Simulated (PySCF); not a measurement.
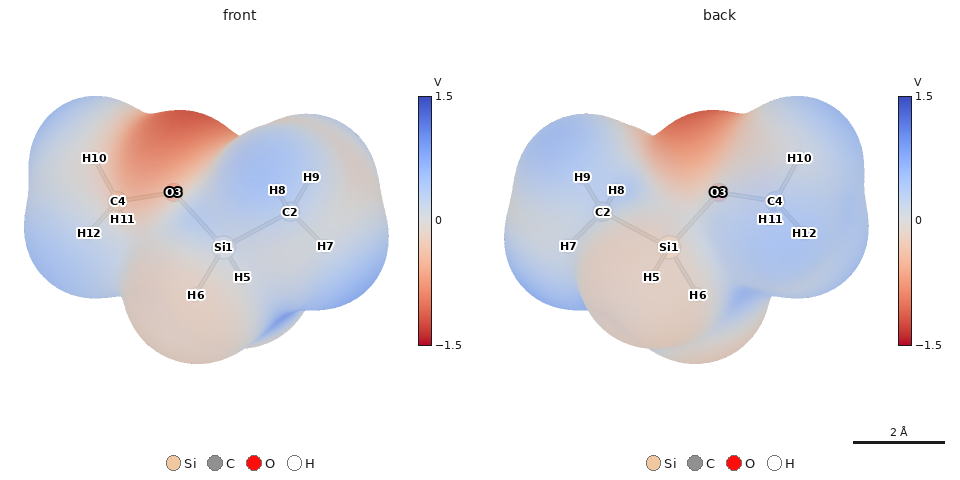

Figure 1: C2H8OSi (SMILES CO[SiH2]C). The electrostatic potential painted on the density surface at 0.001 e/bohr³, seen from the front and from behind; the colour scale runs from red (negative) to blue (positive).

Geometry: PBE0-D3(BJ)/def2-SVP.

These are results of PBE0/pcSseg-2, SCF density, gas phase, non-relativistic (PySCF), not measurements.

Input

```
{"job": {"kind": "nmr", "xc": "PBE0", "basis": "pcSseg-2"}, "charge": 0, "multiplicity": 1}
Si     0.332736    -0.545591     0.325370
C      2.104483    -0.062513     0.017745
O     -0.628992     0.640712    -0.342979
C     -2.025642     0.637168    -0.309958
H      0.018681    -1.871660    -0.301888
H      0.050785    -0.661642     1.794287
H      2.785899    -0.818784     0.438352
H      2.332052     0.906707     0.486233
H      2.303503     0.019728    -1.061319
H     -2.396743     1.547572    -0.805550
H     -2.453699    -0.234770    -0.839958
H     -2.419845     0.630779     0.724060
```

Launched as:

```sh
OMP_NUM_THREADS=1 python cluster_run.py task.json out
```

Question: Which sites attract a positive test charge, and which a negative one?

Answer: A positive charge is drawn to the negative regions and a negative charge to the positive ones. The most negative region (about −1.1 V, or −25 kcal/mol for a unit charge) lies over O3, the most positive (about +0.7 V, or +16 kcal/mol for a unit charge) over Si1 and H7. O3 is a likely acceptor of a hydrogen bond.

Question: What dipole moment does the calculation give?

Answer: Its dipole moment is 0.29 D.

The PBE0/pcSseg-2 NMR shielding run behind this (12 atoms in its input) needed 23 s (wall time) on one thread of Intel Xeon 6975P-C, with a peak memory of 0.95 GiB. The host was shared with other jobs.
